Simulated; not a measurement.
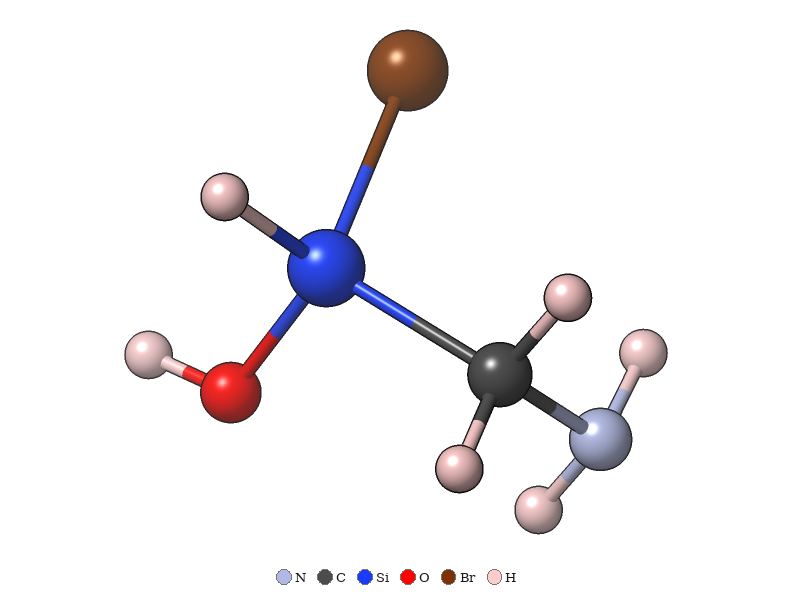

The computed structure is the end point of a PBE0-D4/def2-TZVP optimisation. No frequency run is at hand to confirm it as a minimum.

Draw it as a skeletal formula.

SMILES: NC[Si@H](O)Br

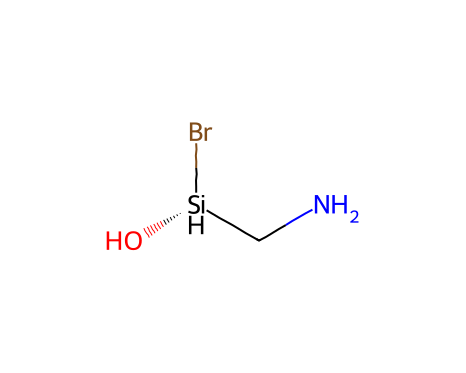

The PBE0-D4/def2-TZVP relaxation behind this (11 atoms in its input) needed 15 s on one NVIDIA H100 GPU, with 2 threads of AMD EPYC 7R13. The host and GPU were shared with other jobs. The program was a development build.
